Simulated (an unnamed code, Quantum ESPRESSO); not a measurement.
# honeycomb SnTe, 2 layers, AA stacking in an electric field, part 3 of 6

Aim: how honeycomb SnTe, 2 layers, AA stacking screens a field along its normal, and what the field does to its bands.

Quantum ESPRESSO 7.5; plane-wave DFT, vdW-DF-cx, GBRV ultrasoft pseudopotentials made under PBE; geometry and cross-check by the unnamed code with PAW datasets.

So far. Step 3 (Self-consistent run: no field): The run needed 23 iterations to bring the estimated error under 1e-09 Ry; the largest force on any atom, held or free, is 0.12 eV/Å. Step 4 (Electrostatic potential): The vacuum is flat to 0.3 meV/Å, so its level is well defined. Inside the slab the curve depends on the local part of the pseudopotentials; only the vacuum level has a meaning of its own.

## Step 5: Bands along a path: no field

A bands run reads the converged density and follows the path given under K_POINTS.

Contents of f0.bands.in:

```
&control
  prefix = 'f0.bands'
  outdir = './out'
  pseudo_dir = './pseudo'
  calculation = 'bands'
  tefield = .true.
  dipfield = .true.
/
&system
  ibrav = 0
  nat = 4
  ntyp = 2
  ecutwfc = 40
  ecutrho = 200
  input_dft = 'vdw-df-cx'
  occupations = 'smearing'
  smearing = 'fd'
  degauss = 0.004
  edir = 3
  emaxpos = 0.97
  eopreg = 0.04
  eamp = 0.0
  nbnd = 26
/
&electrons
  conv_thr = 1e-07
  mixing_beta = 0.4
  electron_maxstep = 120
  mixing_mode = 'local-TF'
/
ATOMIC_SPECIES
  Te  127.6000  te_pbe_v1.uspp.F.UPF
  Sn  118.7100  sn_pbe_v1.4.uspp.F.UPF
CELL_PARAMETERS angstrom
  4.15414484861047 -0.00000000000000 0.00000000000000
  -2.07707242430523 3.59759496989693 -0.00000000000000
  0.00000000000000 -0.00000000000000 23.68000000000000
ATOMIC_POSITIONS crystal
  Te  0.666666666667 0.333333333333 0.363209896189
  Sn  0.333333333333 0.666666666667 0.434805347444
  Te  0.666666666667 0.333333333333 0.565000387581
  Sn  0.333333333333 0.666666666667 0.636984368787
K_POINTS crystal_b
4
  0.0000000000 0.0000000000 0.0000000000 14
  0.5000000000 0.0000000000 0.0000000000 14
  0.3333333333 0.3333333333 0.0000000000 14
  0.0000000000 0.0000000000 0.0000000000 1
```

On the command line:

```bash
cp -r out/f0.save out/f0.bands.save
cp out/f0.xml out/f0.bands.xml
OMP_NUM_THREADS=1 mpirun -n 4 pw.x -nk 4 -in f0.bands.in > f0.bands.out
```

The log of the run:

```text
[banner, memory and clock lines left out]
Program PWSCF v.7.5 starts

          URL

     Presently no symmetry can be used with electric field

     IMPORTANT: XC functional enforced from input :
     Exchange-correlation= VDW-DF-CX
                           (   1   4  27   0   1   0   0)
     Any further DFT definition will be discarded
     Please, verify this is what you really want

     Atomic positions and unit cell read from directory:
     ./out/f0.bands.save/

     G-vector sticks info

     bravais-lattice index     =            0
     lattice parameter (alat)  =       7.8502  a.u.
     unit-cell volume          =    2388.2083 (a.u.)^3
     number of atoms/cell      =            4
     number of atomic types    =            2
     number of electrons       =        40.00
     number of Kohn-Sham states=           26
     kinetic-energy cutoff     =      40.0000  Ry
     charge density cutoff     =     200.0000  Ry
     Exchange-correlation= VDW-DF-CX
                           (   1   4  27   0   1   0   0)

     celldm(1)=   7.850196  celldm(2)=   0.000000  celldm(3)=   0.000000
     celldm(4)=   0.000000  celldm(5)=   0.000000  celldm(6)=   0.000000

     crystal axes: (cart. coord. in units of alat)
               a(1) = (   1.000000  -0.000000   0.000000 )
               a(2) = (  -0.500000   0.866025  -0.000000 )
               a(3) = (   0.000000  -0.000000   5.700331 )

     reciprocal axes: (cart. coord. in units 2 pi/alat)
               b(1) = (  1.000000  0.577350  0.000000 )
               b(2) = (  0.000000  1.154701  0.000000 )
               b(3) = (  0.000000  0.000000  0.175428 )

     PseudoPot. # 1 for Te read from file:
     ./pseudo/te_pbe_v1.uspp.F.UPF
     Pseudo is Ultrasoft + core correction, Zval =  6.0
     Generated by new atomic code, or converted to UPF format
     Using radial grid of  891 points,  5 beta functions with:
                l(1) =   0
                l(2) =   0
                l(3) =   1
                l(4) =   1
                l(5) =   2
     Q(r) pseudized with  6 coefficients,  rinner =    1.800   1.800   1.800
                                                       1.800   1.800

     PseudoPot. # 2 for Sn read from file:
     ./pseudo/sn_pbe_v1.4.uspp.F.UPF
     Pseudo is Ultrasoft + core correction, Zval = 14.0
     Generated by new atomic code, or converted to UPF format
     Using radial grid of  891 points,  6 beta functions with:
                l(1) =   0
                l(2) =   0
                l(3) =   1
                l(4) =   1
                l(5) =   2
                l(6) =   2
     Q(r) pseudized with  8 coefficients,  rinner =    1.350   1.350   1.350
                                                       1.350   1.350

     atomic species   valence    mass     pseudopotential
     Te                6.00   127.60000     Te( 1.00)
     Sn               14.00   118.71000     Sn( 1.00)

     No symmetry found

   Cartesian axes

     site n.     atom                  positions (alat units)
         1        Te     tau(   1) = (   0.5000000   0.2886751   2.0704166  )
         2        Sn     tau(   2) = (  -0.0000000   0.5773503   2.4785343  )
         3        Te     tau(   3) = (   0.5000000   0.2886751   3.2206891  )
         4        Sn     tau(   4) = (  -0.0000000   0.5773503   3.6310216  )

     number of k points=    43  Fermi-Dirac smearing, width (Ry)=  0.0040
                       cart. coord. in units 2pi/alat
        k(    1) = (   0.0000000   0.0000000   0.0000000), wk =   0.0465116
        k(    2) = (   0.0357143   0.0206197   0.0000000), wk =   0.0465116
        k(    3) = (   0.0714286   0.0412393   0.0000000), wk =   0.0465116
        k(    4) = (   0.1071429   0.0618590   0.0000000), wk =   0.0465116
        k(    5) = (   0.1428571   0.0824786   0.0000000), wk =   0.0465116
        k(    6) = (   0.1785714   0.1030983   0.0000000), wk =   0.0465116
        k(    7) = (   0.2142857   0.1237179   0.0000000), wk =   0.0465116
        k(    8) = (   0.2500000   0.1443376   0.0000000), wk =   0.0465116
        k(    9) = (   0.2857143   0.1649572   0.0000000), wk =   0.0465116
        k(   10) = (   0.3214286   0.1855769   0.0000000), wk =   0.0465116
        k(   11) = (   0.3571429   0.2061965   0.0000000), wk =   0.0465116
        k(   12) = (   0.3928571   0.2268162   0.0000000), wk =   0.0465116
        k(   13) = (   0.4285714   0.2474358   0.0000000), wk =   0.0465116
        k(   14) = (   0.4642857   0.2680555   0.0000000), wk =   0.0465116
        k(   15) = (   0.5000000   0.2886751   0.0000000), wk =   0.0465116
        k(   16) = (   0.4880952   0.3092948   0.0000000), wk =   0.0465116
        k(   17) = (   0.4761905   0.3299144   0.0000000), wk =   0.0465116
        k(   18) = (   0.4642857   0.3505341   0.0000000), wk =   0.0465116
        k(   19) = (   0.4523810   0.3711537   0.0000000), wk =   0.0465116
        k(   20) = (   0.4404762   0.3917734   0.0000000), wk =   0.0465116
        k(   21) = (   0.4285714   0.4123930   0.0000000), wk =   0.0465116
        k(   22) = (   0.4166667   0.4330127   0.0000000), wk =   0.0465116
        k(   23) = (   0.4047619   0.4536324   0.0000000), wk =   0.0465116
        k(   24) = (   0.3928571   0.4742520   0.0000000), wk =   0.0465116
        k(   25) = (   0.3809524   0.4948717   0.0000000), wk =   0.0465116
        k(   26) = (   0.3690476   0.5154913   0.0000000), wk =   0.0465116
        k(   27) = (   0.3571429   0.5361110   0.0000000), wk =   0.0465116
        k(   28) = (   0.3452381   0.5567306   0.0000000), wk =   0.0465116
        k(   29) = (   0.3333333   0.5773503   0.0000000), wk =   0.0465116
        k(   30) = (   0.3095238   0.5361110   0.0000000), wk =   0.0465116
        k(   31) = (   0.2857143   0.4948717   0.0000000), wk =   0.0465116
        k(   32) = (   0.2619048   0.4536324   0.0000000), wk =   0.0465116
        k(   33) = (   0.2380952   0.4123930   0.0000000), wk =   0.0465116
        k(   34) = (   0.2142857   0.3711537   0.0000000), wk =   0.0465116
        k(   35) = (   0.1904762   0.3299144   0.0000000), wk =   0.0465116
        k(   36) = (   0.1666667   0.2886751   0.0000000), wk =   0.0465116
        k(   37) = (   0.1428571   0.2474358   0.0000000), wk =   0.0465116
        k(   38) = (   0.1190476   0.2061965   0.0000000), wk =   0.0465116
        k(   39) = (   0.0952381   0.1649572   0.0000000), wk =   0.0465116
        k(   40) = (   0.0714286   0.1237179   0.0000000), wk =   0.0465116
        k(   41) = (   0.0476190   0.0824786   0.0000000), wk =   0.0465116
        k(   42) = (   0.0238095   0.0412393   0.0000000), wk =   0.0465116
[...]
-21.9010 -21.8777 -21.8523 -21.8435 -21.8164 -21.3163 -21.2926 -21.2727
   -21.2637 -21.2390 -11.3313 -10.6681  -7.6127  -7.0262  -4.0422  -3.2935
    -2.7223  -2.5842  -2.1867  -1.5137   0.8464   1.3765   1.9246   2.2490
     3.0282   3.3331

          k = 0.4405 0.3918 0.0000 ( 10222 PWs)   bands (ev):

   -21.9003 -21.8782 -21.8521 -21.8438 -21.8164 -21.3156 -21.2932 -21.2724
   -21.2640 -21.2389 -11.3151 -10.6518  -7.6088  -7.0216  -4.0250  -3.3967
    -2.7913  -2.5919  -2.2694  -1.4923   0.9104   1.3729   1.9371   2.3919
     2.9418   3.3749

          k = 0.4286 0.4124 0.0000 ( 10244 PWs)   bands (ev):

   -21.8995 -21.8789 -21.8518 -21.8442 -21.8163 -21.3148 -21.2939 -21.2721
   -21.2644 -21.2389 -11.2963 -10.6331  -7.6051  -7.0171  -4.0128  -3.5018
    -2.8843  -2.5957  -2.3245  -1.4738   0.9106   1.3582   2.0138   2.5124
     2.8865   3.4355

          k = 0.4167 0.4330 0.0000 ( 10228 PWs)   bands (ev):

   -21.8986 -21.8796 -21.8514 -21.8446 -21.8163 -21.3140 -21.2946 -21.2718
   -21.2648 -21.2389 -11.2756 -10.6125  -7.6023  -7.0131  -4.0162  -3.5893
    -2.9964  -2.5947  -2.3535  -1.4588   0.8355   1.3767   2.1247   2.4840
     2.9950   3.4963

          k = 0.4048 0.4536 0.0000 ( 10242 PWs)   bands (ev):

   -21.8976 -21.8803 -21.8511 -21.8451 -21.8162 -21.3130 -21.2953 -21.2714
   -21.2653 -21.2388 -11.2540 -10.5908  -7.6009  -7.0103  -4.0474  -3.6404
    -3.1143  -2.5925  -2.3637  -1.4480   0.7206   1.4192   2.2288   2.3857
     3.1959   3.5543

          k = 0.3929 0.4743 0.0000 ( 10232 PWs)   bands (ev):

   -21.8967 -21.8811 -21.8507 -21.8456 -21.8162 -21.3121 -21.2960 -21.2710
   -21.2658 -21.2388 -11.2322 -10.5691  -7.6011  -7.0089  -4.1060  -3.6519
    -3.2250  -2.5942  -2.3604  -1.4421   0.5993   1.4665   2.2072   2.3963
     3.4012   3.6125

          k = 0.3810 0.4949 0.0000 ( 10248 PWs)   bands (ev):

   -21.8958 -21.8818 -21.8503 -21.8461 -21.8161 -21.3113 -21.2967 -21.2705
   -21.2664 -21.2388 -11.2114 -10.5484  -7.6031  -7.0092  -4.1753  -3.6406
    -3.3172  -2.6035  -2.3472  -1.4412   0.4888   1.5084   2.1107   2.4771
     3.5656   3.6852

          k = 0.3690 0.5155 0.0000 ( 10236 PWs)   bands (ev):

   -21.8951 -21.8824 -21.8499 -21.8466 -21.8161 -21.3105 -21.2973 -21.2701
   -21.2669 -21.2387 -11.1929 -10.5299  -7.6066  -7.0110  -4.2397  -3.6275
    -3.3797  -2.6207  -2.3280  -1.4449   0.3980   1.5385   2.0325   2.5410
     3.6536   3.7903

          k = 0.3571 0.5361 0.0000 ( 10226 PWs)   bands (ev):

   -21.8945 -21.8829 -21.8495 -21.8470 -21.8160 -21.3100 -21.2978 -21.2697
   -21.2674 -21.2387 -11.1780 -10.5150  -7.6108  -7.0137  -4.2899  -3.6283
    -3.4044  -2.6427  -2.3075  -1.4517   0.3316   1.5531   1.9850   2.5806
     3.7012   3.8809

          k = 0.3452 0.5567 0.0000 ( 10232 PWs)   bands (ev):

   -21.8941 -21.8832 -21.8492 -21.8474 -21.8160 -21.3096 -21.2981 -21.2693
   -21.2678 -21.2386 -11.1681 -10.5051  -7.6146  -7.0163  -4.3214  -3.6395
    -3.4021  -2.6629  -2.2914  -1.4588   0.2918   1.5553   1.9656   2.5987
     3.7317   3.9306

          k = 0.3333 0.5774 0.0000 ( 10236 PWs)   bands (ev):

   -21.8940 -21.8833 -21.8490 -21.8475 -21.8160 -21.3095 -21.2982 -21.2691
   -21.2680 -21.2386 -11.1645 -10.5015  -7.6163  -7.0176  -4.3321  -3.6459
    -3.3968  -2.6718  -2.2849  -1.4621   0.2787   1.5539   1.9623   2.6027
     3.7435   3.9440

          k = 0.3095 0.5361 0.0000 ( 10222 PWs)   bands (ev):

   -21.8944 -21.8830 -21.8494 -21.8471 -21.8161 -21.3099 -21.2979 -21.2696
   -21.2674 -21.2387 -11.1811 -10.5181  -7.6057  -7.0094  -4.2897  -3.6119
    -3.4370  -2.6246  -2.3150  -1.4420   0.3275   1.5682   1.9566   2.6034
     3.6827   3.9209

          k = 0.2857 0.4949 0.0000 ( 10228 PWs)   bands (ev):

   -21.8953 -21.8824 -21.8499 -21.8463 -21.8163 -21.3107 -21.2974 -21.2702
   -21.2666 -21.2389 -11.2348 -10.5717  -7.5652  -6.9772  -4.1676  -3.5755
    -3.4791  -2.5253  -2.3659  -1.3790   0.4609   1.5908   1.9499   2.6211
     3.5293   3.8726

          k = 0.2619 0.4536 0.0000 ( 10216 PWs)   bands (ev):

   -21.8963 -21.8820 -21.8502 -21.8455 -21.8167 -21.3117 -21.2970 -21.2705
   -21.2658 -21.2393 -11.3265 -10.6633  -7.4883  -6.9147  -3.9775  -3.7049
    -3.3062  -2.5970  -2.2260  -1.2901   0.6568   1.5528   2.0308   2.6190
     3.3781   3.7867

          k = 0.2381 0.4124 0.0000 ( 10212 PWs)   bands (ev):

   -21.8971 -21.8821 -21.8501 -21.8447 -21.8174 -21.3124 -21.2970 -21.2705
   -21.2650 -21.2400 -11.4509 -10.7874  -7.3805  -6.8243  -3.8253  -3.7217
    -3.0654  -2.7283  -2.0069  -1.1964   0.8890   1.4784   2.2031   2.5440
     3.2942   3.6724

          k = 0.2143 0.3712 0.0000 ( 10184 PWs)   bands (ev):

   -21.8977 -21.8826 -21.8497 -21.8439 -21.8184 -21.3129 -21.2976 -21.2701
   -21.2643 -21.2410 -11.5982 -10.9343  -7.2597  -6.7144  -3.8701  -3.4365
    -2.8336  -2.7781  -1.7976  -1.1014   1.1095   1.4505   2.3867   2.4340
     3.2567   3.5620

          k = 0.1905 0.3299 0.0000 ( 10180 PWs)   bands (ev):

   -21.8979 -21.8837 -21.8489 -21.8433 -21.8196 -21.3131 -21.2986 -21.2693
   -21.2636 -21.2422 -11.7572 -11.0928  -7.1531  -6.5940  -3.8326  -3.1197
    -2.8783  -2.4587  -1.6474  -0.9828   1.2159   1.5591   2.2934   2.5912
     3.2015   3.5017

          k = 0.1667 0.2887 0.0000 ( 10214 PWs)   bands (ev):

   -21.8979 -21.8852 -21.8479 -21.8427 -21.8210 -21.3130 -21.3001 -21.2683
   -21.2631 -21.2436 -11.9175 -11.2527  -7.0848  -6.4719  -3.6988  -2.8638
    -2.7635  -2.1223  -1.5877  -0.8193   1.2330   1.7245   2.2620   2.6895
     3.1136   3.5134

          k = 0.1429 0.2474 0.0000 ( 10202 PWs)   bands (ev):

   -21.8976 -21.8870 -21.8466 -21.8422 -21.8224 -21.3126 -21.3019 -21.2670
   -21.2626 -21.2450 -12.0703 -11.4052  -7.0624  -6.3605  -3.4734  -2.7184
    -2.4392  -1.7874  -1.5981  -0.6327   1.2395   1.8246   2.3408   2.6903
     3.0136   3.5555

          k = 0.1190 0.2062 0.0000 ( 10204 PWs)   bands (ev):

   -21.8972 -21.8890 -21.8452 -21.8417 -21.8239 -21.3122 -21.3039 -21.2656
   -21.2622 -21.2465 -12.2089 -11.5436  -7.0758  -6.2732  -3.1720  -2.4794
    -2.1260  -1.6472  -1.4644  -0.4637   1.2587   1.8890   2.4365   2.6557
     2.9025   3.5293

          k = 0.0952 0.1650 0.0000 ( 10136 PWs)   bands (ev):

   -21.8967 -21.8910 -21.8438 -21.8414 -21.8252 -21.3116 -21.3058 -21.2643
   -21.2618 -21.2478 -12.3281 -11.6625  -7.1091  -6.2152  -2.8179  -2.1597
    -1.8522  -1.6785  -1.1889  -0.3440   1.2963   1.9453   2.4721   2.6437
     2.7887   3.4054

          k = 0.0714 0.1237 0.0000 ( 10148 PWs)   bands (ev):

   -21.8962 -21.8928 -21.8426 -21.8411 -21.8263 -21.3111 -21.3076 -21.2631
   -21.2616 -21.2490 -12.4242 -11.7585  -7.1479  -6.1829  -2.4519  -1.8603
    -1.6321  -1.5966  -0.9677  -0.2917   1.3041   1.9818   2.5162   2.5970
     2.7109   3.2505

          k = 0.0476 0.0825 0.0000 ( 10149 PWs)   bands (ev):

   -21.8958 -21.8942 -21.8416 -21.8409 -21.8272 -21.3106 -21.3090 -21.2621
   -21.2614 -21.2498 -12.4945 -11.8287  -7.1821  -6.1680  -2.1760  -1.6970
    -1.4661  -1.2595  -0.8105  -0.3111   1.1802   2.0466   2.4652   2.5633
     2.7272   3.0648

          k = 0.0238 0.0412 0.0000 ( 10145 PWs)   bands (ev):

   -21.8955 -21.8951 -21.8410 -21.8408 -21.8277 -21.3104 -21.3099 -21.2614
   -21.2613 -21.2504 -12.5373 -11.8715  -7.2049  -6.1625  -2.0804  -1.4674
    -1.3732  -0.8899  -0.7181  -0.3964   0.9594   2.1259   2.4025   2.4237
     2.8662   2.9592

          k = 0.0000 0.0000 0.0000 ( 10141 PWs)   bands (ev):

   -21.8954 -21.8954 -21.8408 -21.8408 -21.8279 -21.3103 -21.3103 -21.2612
   -21.2612 -21.2505 -12.5517 -11.8859  -7.2129  -6.1613  -2.0654  -1.3427
    -1.3427  -0.6879  -0.6879  -0.4878   0.8405   2.1383   2.3804   2.3804
     2.9314   2.9314

     XML data file, pseudopotentials, collected wavefunctions

Note: The following floating-point exceptions are signalling: IEEE_UNDERFLOW_FLAG
Note: The following floating-point exceptions are signalling: IEEE_UNDERFLOW_FLAG
Note: The following floating-point exceptions are signalling: IEEE_UNDERFLOW_FLAG
Note: The following floating-point exceptions are signalling: IEEE_UNDERFLOW_FLAG
[key lines of the parts left out:]
Dipole field          0.0009 Ry au,
```

This step gave:

```
valence top, on the run's zero       : -0.2917 eV
conduction bottom, on the run's zero : 0.2787 eV
gap by band count                    : 0.5704 eV
```

Band numbers count within the set of bands kept for display. The electronic bands at the labelled points (eV, zero at the highest filled level of the SCF mesh; v1 is the highest filled band, c1 the lowest empty one):

```
point     v4     v3     v2     v1    c1    c2    c3    c4
    Γ  -0.96  -0.30  -0.30  -0.10  1.23  2.52  2.77  2.77
    M  -2.19  -2.18  -1.52  -1.20  0.97  1.59  2.22  2.85
    K  -3.01  -2.29  -1.90  -1.08  0.66  1.94  2.35  2.99
    Γ  -0.96  -0.30  -0.30  -0.10  1.23  2.52  2.77  2.77
```

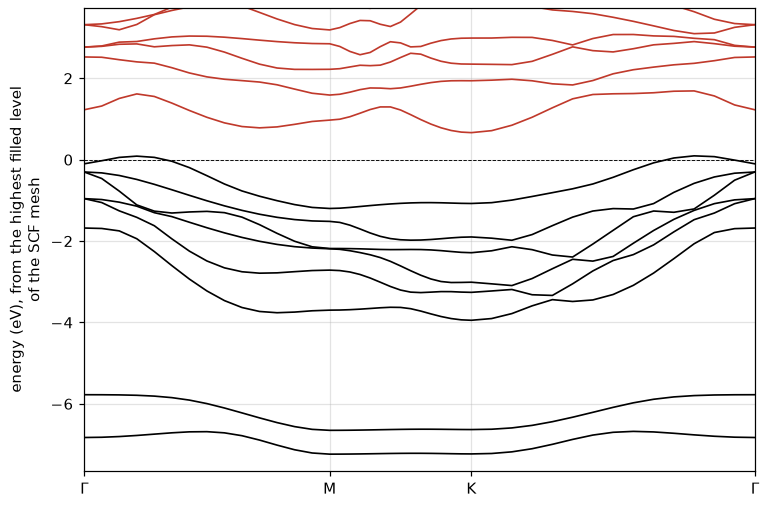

Electronic bands along the path; lines of filled and empty bands in two colours.

Along this path the valence top lies between K and Γ and the conduction bottom at K.

[end of part 3 of 6]

[Logs are printed without paths, hosts, clocks, repeated set-up lines and the standing remarks that a program may print on its own settings, such as how far it seeks lower states.]

[Hosts, paths, dates, database ids (printed as entryN), source tags and the programs' standing remarks are cut or masked in the printed files.]

[Maps of the electrostatic potential energy from the unnamed code leave out the sawtooth potential of an applied field or a dipole correction, so their vacuum need not be flat; planar profiles and work functions include it.]
